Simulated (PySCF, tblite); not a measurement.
# C3H12ClGe2N: geometry, infrared bands and NMR shifts

Wanted: the infrared bands and NMR shifts of C3H12ClGe2N (`CCC[NH][GeH2][GeH2][Cl]`), by calculation.

The runs use tblite 0.8.0 and PySCF 2.14.0, with density-fitted response routines of our own; the level of theory stands in each step. All values are computed, except where a source is named. Atoms count from 0, in the outputs and in this text.

## (1) The starting structure

19 atoms, charge 0, multiplicity 1; geometry from: force field or distance geometry start.

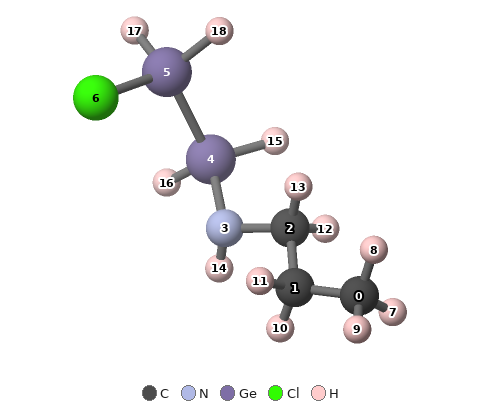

As it starts; carbon dark grey, nitrogen light blue, germanium purple, chlorine green, hydrogen pink, atoms numbered.

## (2) Optimising the geometry with GFN2-xTB

The job: settings as JSON, then the geometry in Å.

```
{"job": {"kind": "relax", "xc": "GFN2-xTB", "basis": "xTB"}, "charge": 0, "multiplicity": 1}
C     -3.112900     0.559300     0.087300
C     -1.901100     0.125200    -0.667500
C     -0.717200    -0.202400     0.283300
N      0.346400    -0.593300    -0.627200
Ge     1.852000    -1.028200     0.355100
Ge     3.413300     0.744900     0.549500
Cl     3.657800     1.871800    -1.270900
H     -3.608900    -0.295400     0.585700
H     -2.787000     1.328900     0.818900
H     -3.810600     1.060400    -0.614600
H     -2.091100    -0.791300    -1.281600
H     -1.529000     0.911000    -1.325700
H     -1.010500    -0.952300     1.025800
H     -0.445000     0.766900     0.791800
H      0.017600    -1.455400    -1.106300
H      1.375000    -1.498500     1.771300
H      2.489100    -2.271800    -0.348700
H      4.795800     0.070000     0.887900
H      3.056200     1.659500     1.758200
```

On the command line:

```
OMP_NUM_THREADS=1 python probes_run.py task.json out
```

The driver reads the jobs from task.json and runs them one after another.

Standard output:

```text
step      E/eV     max force
  0    -650.63634    1.915
  1    -650.77963    0.938
  2    -650.85348    0.631
  3    -650.90362    0.571
  4    -650.92988    0.353
  5    -650.95340    0.392
  6    -650.97164    0.348
  7    -650.98537    0.338
  8    -650.99933    0.347
  9    -651.01438    0.327
 10    -651.02645    0.323
 11    -651.03341    0.176
 12    -651.03664    0.133
 13    -651.03911    0.117
 14    -651.04187    0.162
 15    -651.04430    0.149
 16    -651.04624    0.094
 17    -651.04790    0.102
 18    -651.04955    0.100
 19    -651.05122    0.092
 20    -651.05303    0.125
 21    -651.05499    0.125
 22    -651.05702    0.115
 23    -651.05886    0.102
 24    -651.06046    0.111
 25    -651.06204    0.088
 26    -651.06380    0.129
 27    -651.06579    0.119
 28    -651.06792    0.117
 29    -651.06989    0.104
 30    -651.07154    0.087
 31    -651.07306    0.095
 32    -651.07461    0.105
 33    -651.07620    0.107
 34    -651.07775    0.087
 35    -651.07921    0.094
 36    -651.08086    0.102
 37    -651.08302    0.140
 38    -651.08544    0.128
 39    -651.08741    0.111
 40    -651.08878    0.088
 41    -651.09002    0.150
 42    -651.09172    0.189
 43    -651.09398    0.175
 44    -651.09608    0.117
 45    -651.09736    0.076
 46    -651.09816    0.073
 47    -651.09886    0.088
 48    -651.09965    0.075
 49    -651.10075    0.067
 50    -651.10158    0.076
 51    -651.10269    0.089
 52    -651.10425    0.096
 53    -651.10617    0.112
 54    -651.10808    0.107
 55    -651.10991    0.128
 56    -651.11186    0.118
 57    -651.11417    0.133
 58    -651.11688    0.155
 59    -651.11959    0.144
 60    -651.12191    0.140
 61    -651.12383    0.094
 62    -651.12554    0.114
 63    -651.12747    0.123
 64    -651.13017    0.142
 65    -651.13343    0.155
 66    -651.13559    0.147
 67    -651.13890    0.101
 68    -651.14094    0.085
 69    -651.14266    0.085
 70    -651.14403    0.088
 71    -651.14574    0.069
 72    -651.14705    0.074
 73    -651.14827    0.089
 74    -651.14945    0.103
 75    -651.15069    0.087
 76    -651.15191    0.086
 77    -651.15313    0.088
 78    -651.15449    0.090
 79    -651.15608    0.104
 80    -651.15791    0.091
 81    -651.15949    0.089
 82    -651.16071    0.081
 83    -651.16161    0.056
 84    -651.16238    0.064
 85    -651.16318    0.056
 86    -651.16411    0.073
 87    -651.16483    0.072
 88    -651.16524    0.042
 89    -651.16548    0.035
 90    -651.16570    0.035
 91    -651.16595    0.040
 92    -651.16626    0.055
 93    -651.16656    0.054
 94    -651.16689    0.049
 95    -651.16724    0.054
 96    -651.16756    0.048
 97    -651.16784    0.046
 98    -651.16813    0.046
 99    -651.16851    0.052
100    -651.16896    0.053
101    -651.16939    0.047
102    -651.16981    0.066
103    -651.17029    0.070
104    -651.17094    0.063
105    -651.17164    0.063
106    -651.17226    0.070
107    -651.17281    0.068
108    -651.17344    0.060
109    -651.17416    0.061
110    -651.17496    0.058
111    -651.17567    0.059
112    -651.17632    0.062
113    -651.17691    0.056
114    -651.17752    0.048
115    -651.17798    0.045
116    -651.17835    0.039
117    -651.17863    0.029
118    -651.17886    0.030
119    -651.17902    0.029
120    -651.17918    0.031
121    -651.17935    0.029
122    -651.17955    0.026
123    -651.17971    0.026
124    -651.17981    0.018
125    -651.17986    0.019
126    -651.17991    0.018
127    -651.17997    0.019
128    -651.18006    0.021
129    -651.18012    0.021
130    -651.18018    0.015
131    -651.18023    0.015
132    -651.18027    0.016
133    -651.18032    0.019
134    -651.18038    0.021
135    -651.18046    0.022
136    -651.18061    0.032
137    -651.18085    0.040
138    -651.18119    0.049
139    -651.18158    0.058
140    -651.18199    0.061
141    -651.18242    0.059
142    -651.18286    0.060
143    -651.18329    0.060
144    -651.18367    0.055
145    -651.18402    0.059
146    -651.18414    0.072
147    -651.18475    0.054
148    -651.18509    0.039
149    -651.18557    0.034
150    -651.18572    0.036
151    -651.18598    0.030
152    -651.18618    0.028
153    -651.18635    0.025
154    -651.18647    0.025
155    -651.18663    0.028
156    -651.18681    0.028
157    -651.18701    0.031
158    -651.18722    0.030
159    -651.18745    0.029
160    -651.18765    0.030
161    -651.18782    0.028
162    -651.18795    0.023
163    -651.18806    0.021
164    -651.18817    0.020
165    -651.18831    0.022
166    -651.18847    0.025
167    -651.18862    0.028
168    -651.18874    0.022
169    -651.18883    0.019
170    -651.18890    0.016
171    -651.18896    0.017
172    -651.18900    0.016
173    -651.18903    0.009
```

The steps of the relaxation: (not every step is listed)

```tsv
step	energy from step 0 (eV)	largest force (eV/Å)
0	0.0000	1.9146
1	-0.1433	0.9382
2	-0.2171	0.6315
3	-0.2673	0.5708
4	-0.2935	0.3535
5	-0.3171	0.3919
6	-0.3353	0.3477
7	-0.3490	0.3384
8	-0.3630	0.3473
24	-0.4241	0.1114
40	-0.4524	0.0879
56	-0.4755	0.1182
72	-0.5107	0.0744
88	-0.5289	0.0424
104	-0.5346	0.0631
120	-0.5428	0.0308
136	-0.5443	0.0319
152	-0.5498	0.0280
168	-0.5524	0.0218
169	-0.5525	0.0186
170	-0.5526	0.0162
171	-0.5526	0.0170
172	-0.5527	0.0158
173	-0.5527	0.0088
```

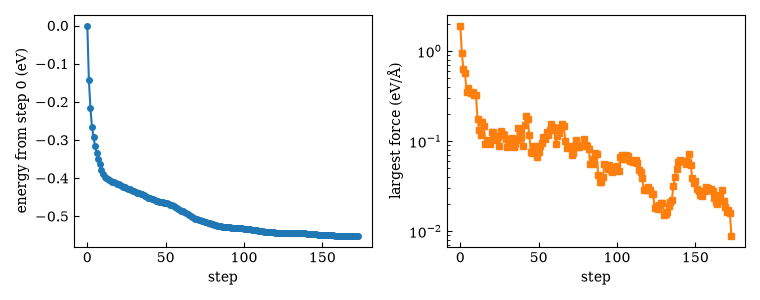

Energy and force, step by step.

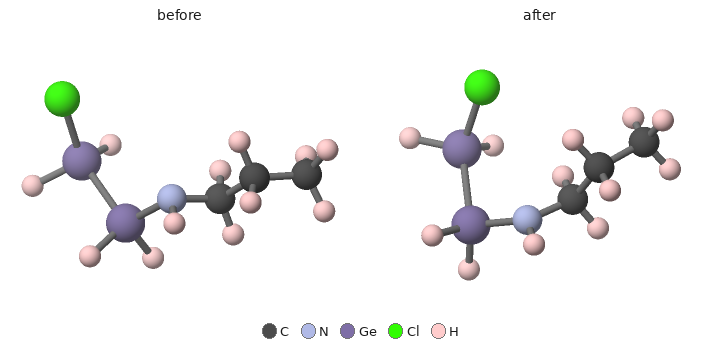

Before and after, at one scale.

Distances of close pairs at the start and the end, largest changes first:

```tsv
bond	before (Å)	after (Å)	change (Å)
Ge4–H16	1.565	1.511	-0.054
Ge5–H17	1.575	1.523	-0.053
Ge5–Cl6	2.155	2.103	-0.052
N3–Ge4	1.850	1.804	-0.045
Ge4–H15	1.567	1.532	-0.034
Ge4–Ge5	2.371	2.404	+0.034
C2–H13	1.128	1.097	-0.031
C0–C1	1.492	1.523	+0.030
```

The next job starts from the end point, and lists it.

## (3) Infrared spectrum with GFN2-xTB

The job: settings as JSON, then the geometry in Å.

```
{"job": {"kind": "ir", "xc": "GFN2-xTB", "basis": "xTB"}, "charge": 0, "multiplicity": 1}
C     -2.607882     1.103491    -0.065735
C     -1.645052     0.099244    -0.684489
C     -0.712818    -0.501967     0.365931
N      0.281229    -1.366866    -0.243274
Ge     2.009586    -1.430240     0.271249
Ge     2.700594     0.846095     0.620741
Cl     1.937733     2.148650    -0.843370
H     -3.205657     0.632159     0.711846
H     -2.058227     1.930372     0.378503
H     -3.280076     1.503668    -0.820592
H     -2.206140    -0.704805    -1.166943
H     -1.036166     0.588837    -1.446207
H     -1.307658    -1.030841     1.123556
H     -0.179234     0.312156     0.871645
H     -0.137436    -2.194898    -0.641091
H      2.271226    -2.278832     1.520037
H      2.696851    -2.169811    -0.852993
H      4.205633     1.076977     0.615971
H      2.263689     1.445861     1.957523
```

Standard output:

```text
mode    cm-1     km/mol
  1      23.4      0.66
  2      33.4      0.06
  3      51.3      0.17
  4      72.4      0.65
  5      88.0      1.42
  6     119.2      2.17
  7     220.4      8.57
  8     229.8      1.22
  9     239.1      2.51
 10     278.6      3.68
 11     309.4     43.60
 12     361.4     12.12
 13     379.2     43.28
 14     397.4     42.91
 15     469.8     49.44
 16     580.7     43.08
 17     606.6    116.24
 18     620.5    733.00
 19     657.4     19.68
 20     692.1    230.64
 21     789.7      5.82
 22     817.3    316.90
 23     864.1    184.59
 24     901.2      3.47
 25     932.9      5.43
 26    1080.5     16.70
 27    1090.2      6.62
 28    1110.7     42.58
 29    1122.4     21.75
 30    1222.5      5.76
 31    1267.2      6.34
 32    1292.8      1.81
 33    1328.7     14.58
 34    1366.1     17.39
 35    1414.8      2.71
 36    1475.5      1.64
 37    1490.6      1.72
 38    1502.7      2.78
 39    1504.8      1.84
 40    1739.2    565.36
 41    1754.4    314.90
 42    1836.5    520.94
 43    1912.5    545.36
 44    2864.8     90.87
 45    2904.1     52.47
 46    2969.4     50.05
 47    2992.8     24.98
 48    3029.2     55.37
 49    3035.3     42.03
 50    3042.3     28.86
 51    3413.6      3.59
```

The strongest bands and the atoms that carry them (share of the mass-weighted mode):

```tsv
cm⁻¹	km/mol	atoms
620	733.0	H17 48 %, H16 24 %, H15 18 %
692	230.6	H18 27 %, H16 26 %, H17 20 %
817	316.9	H16 37 %, H15 27 %, H18 17 %, H17 16 %
864	184.6	H18 32 %, H17 31 %, H16 18 %, H15 17 %
1739	565.4	H15 90 %
1754	314.9	H18 72 %, H17 21 %
1836	520.9	H17 76 %, H18 22 %
1912	545.4	H16 96 %
```

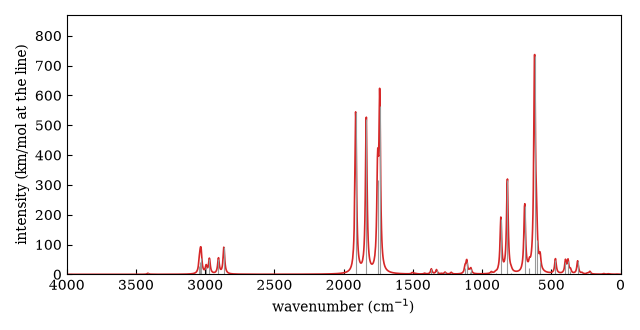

The infrared spectrum from these modes, unscaled. Lines are broadened to a width of 14 cm⁻¹ (Lorentzian).

## (4) Nuclear shieldings: PBE0/pcSseg-1

Settings changed since step 3:

```diff
@@ -1,2 +1,2 @@
-{"job": {"kind": "ir", "xc": "GFN2-xTB", "basis": "xTB"}, "charge": 0, "multiplicity": 1}
+{"job": {"kind": "nmr", "xc": "PBE0", "basis": "pcSseg-1"}, "charge": 0, "multiplicity": 1}
 C     -2.607882     1.103491    -0.065735
```

With the program's defaults for keys left out, this is: GIAO PBE0/pcSseg-1 NMR shielding, non-relativistic, gas phase.

Standard output:

```text
coarse grid: 71472 points
cycle   1  E = -4789.0383655351  dE = -7.898e-01  |g| = 1.278e+00  |ddm| = 3.991e+00
cycle   2  E = -4788.9345883282  dE =  1.038e-01  |g| = 1.401e+00  |ddm| = 1.564e+00
cycle   3  E = -4789.1683780488  dE = -2.338e-01  |g| = 1.943e-01  |ddm| = 1.098e+00
cycle   4  E = -4789.1754457762  dE = -7.068e-03  |g| = 8.276e-02  |ddm| = 2.280e-01
cycle   5  E = -4789.1767385825  dE = -1.293e-03  |g| = 1.204e-02  |ddm| = 7.753e-02
cycle   6  E = -4789.1767731229  dE = -3.454e-05  |g| = 2.935e-03  |ddm| = 1.558e-02
cycle   7  E = -4789.1767751958  dE = -2.073e-06  |g| = 6.846e-04  |ddm| = 3.323e-03
final grid: 146904 points
cycle   8  E = -4789.1767875633  dE = -8.976e-08  |g| = 8.192e-04  |ddm| = 2.599e-03
cycle   9  E = -4789.1767875170  dE =  4.628e-08  |g| = 1.037e-03  |ddm| = 1.344e-03
cycle  10  E = -4789.1767876797  dE = -1.627e-07  |g| = 8.075e-05  |ddm| = 7.016e-04
cycle  11  E = -4789.1767876811  dE = -1.323e-09  |g| = 2.213e-05  |ddm| = 9.455e-05
cycle  12  E = -4789.1767876812  dE = -1.091e-10  |g| = 3.704e-06  |ddm| = 2.156e-05
converged SCF energy = -4789.1767876812

GIAO shielding tensors (ppm)
atom      isotropic    diamagn.    paramagn.     s11        s22        s33       span
  0 C      173.714     246.565     -72.851    163.657    169.127    188.360     24.703
  1 C      153.118     248.232     -95.114    135.077    151.691    172.585     37.508
  2 C      130.914     247.024    -116.110    106.609    122.443    163.689     57.080
  3 N      247.259     325.791     -78.532    203.249    235.142    303.386    100.137
  4 Ge    1446.550    2753.728   -1307.179   1307.574   1389.160   1642.915    335.341
  5 Ge    1436.184    2754.509   -1318.325   1269.618   1366.568   1672.367    402.749
  6 Cl    1081.090    1149.796     -68.706   1002.301   1117.884   1123.086    120.785
  7 H       30.927      29.069       1.858     26.537     28.794     37.450     10.913
  8 H       30.871      30.342       0.529     25.798     30.804     36.010     10.212
  9 H       30.560      27.595       2.966     26.014     27.347     38.320     12.306
 10 H       30.347      31.625      -1.278     25.593     30.267     35.181      9.588
 11 H       29.916      32.535      -2.619     26.296     30.228     33.224      6.929
 12 H       28.477      32.041      -3.564     22.944     28.584     33.903     10.959
 13 H       29.237      34.329      -5.092     23.851     30.374     33.486      9.635
 14 H       32.100      33.934      -1.834     21.167     31.369     43.763     22.596
 15 H       26.357      27.850      -1.493     19.081     21.160     38.829     19.748
 16 H       26.760      28.215      -1.455     20.193     21.694     38.392     18.199
 17 H       26.352      26.997      -0.645     18.768     21.756     38.533     19.765
 18 H       26.068      28.211      -2.143     19.731     21.264     37.210     17.480
```

Run time: 2.4 min. Hardware: 1 thread of Intel Xeon at 2.50GHz, shared host; peak memory 1.1 GiB.

The references, computed at this level on geometries of the same kind, shield at (ppm): 1H TMS 31.72, 13C TMS 186.9, 15N NH3 267.7, 73Ge GeMe4 1331, 35Cl HCl 950. Their shielding less the atom's gives the shift. The references are single molecules in the gas phase, so shifts against H2O, NH3, PH3, H3PO4 or CFCl3 are not on the usual liquid scales and can be off by tens of ppm. Atoms listed in one row are averaged.

```tsv
atoms	environment	σ (ppm)	δ (ppm)
C2	sp3 CH2 bonded to N	130.9	56.0
C1	sp3 CH2	153.1	33.8
C0	methyl carbon	173.7	13.2
H17, H18	hydrogen on a germanium bonded to Cl, Ge	26.21	5.51
H15, H16	hydrogen on a germanium bonded to Ge, N	26.56	5.16
H12, H13	hydrogen on an sp3 CH2 bonded to N	28.86	2.86
H10, H11	hydrogen on an sp3 CH2	30.13	1.59
H7, H8, H9	hydrogen on a methyl carbon	30.79	0.93
H14	hydrogen on a nitrogen bonded to C, Ge	32.10	-0.38
N3	nitrogen bonded to C, Ge, H	247.3	20.5
Ge5	germanium bonded to Cl, Ge, 2 H	1436	-105
Ge4	germanium bonded to Ge, N, 2 H	1447	-116
Cl6	chlorine bonded to Ge	1081	-131
```

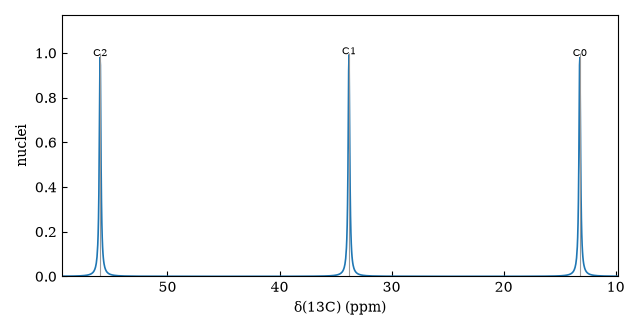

13C lines at the computed shifts, without couplings. Lines are broadened to a width of 0.17 ppm (Lorentzian).

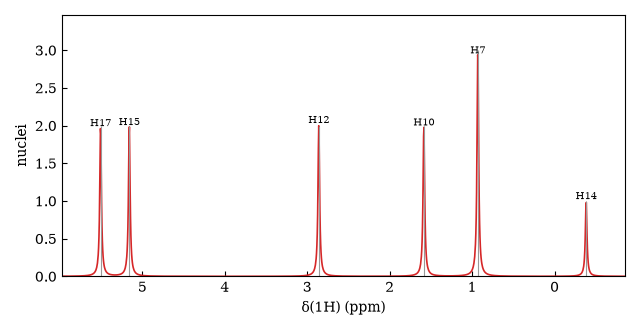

1H lines at the computed shifts, without couplings. Lines are broadened to a width of 0.02 ppm (Lorentzian).

Charges from the same density, by scheme (e):

```tsv
atoms	Mulliken	IAO	Hirshfeld	ESP fit
C0	-0.28	-0.42	-0.12	-0.30
C1	-0.28	-0.25	-0.07	0.08
C2	0.00	-0.13	-0.03	0.18
N3	-0.75	-0.64	-0.25	-0.87
Ge4	0.43	0.52	0.29	0.50
Ge5	0.17	0.41	0.26	0.06
Cl6	-0.32	-0.31	-0.15	-0.15
```

IAO charges:

C0 -0.42; C1 -0.25; C2 -0.13; N3 -0.64; Ge4 0.52; Ge5 0.41; Cl6 -0.31; H7 0.13; H8 0.14; H9 0.14; H10 0.13; H11 0.14; H12 0.11; H13 0.12; H14 0.25; H15 -0.12; H16 -0.08; H17 -0.07; H18 -0.08

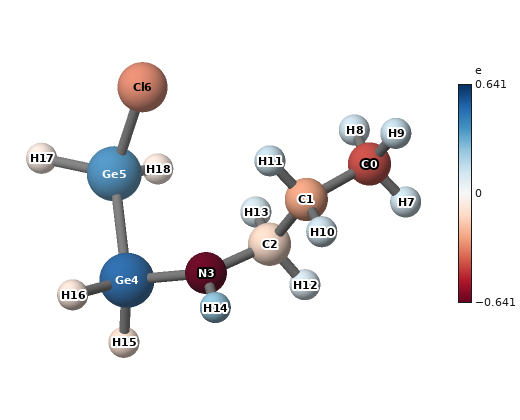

IAO charges, as colours on the atoms.

Mayer bond orders: C0–C1 1.06, C1–C2 1.03, C2–N3 0.94, N3–Ge4 0.93, Ge4–Ge5 0.90, Ge5–Cl6 0.94.

## (5) Results

| quantity | value |
| --- | --- |
| strongest single infrared mode (GFN2-xTB) | 620 cm⁻¹, 733 km/mol |
| zero-point energy (GFN2-xTB) | 86.5 kcal/mol |
| 13C shifts against TMS (PBE0/pcSseg-1) | 56.0, 33.8, 13.2 ppm |
| 1H shifts against TMS (PBE0/pcSseg-1, means over atoms taken as alike) | 5.51, 5.16, 2.86, 1.59, 0.93, -0.38 ppm |
| 15N shifts against NH3 (PBE0/pcSseg-1) | 20.5 ppm |
| 73Ge shifts against GeMe4 (PBE0/pcSseg-1) | -105, -116 ppm |
| 35Cl shifts against HCl (PBE0/pcSseg-1) | -131 ppm |

Over 173 steps the energy fell by 0.553 eV; of the close pairs, Ge4–H16 changed most, 1.565 to 1.511 Å. No mode is imaginary among the 51: a minimum at this level. The strongest single mode, at 620 cm⁻¹, is spread over several atoms, H17, H16, H15 among them. Unscaled tight-binding wavenumbers are off by several per cent, some by more. Its intensities can rank the bands wrongly. At PBE0/pcSseg-1: Shielding is most anisotropic at Ge5 (span 403 ppm, paramagnetic term -1318 ppm). Spin-orbit coupling is left out, which matters for shieldings and couplings at and beside the heavy atoms.
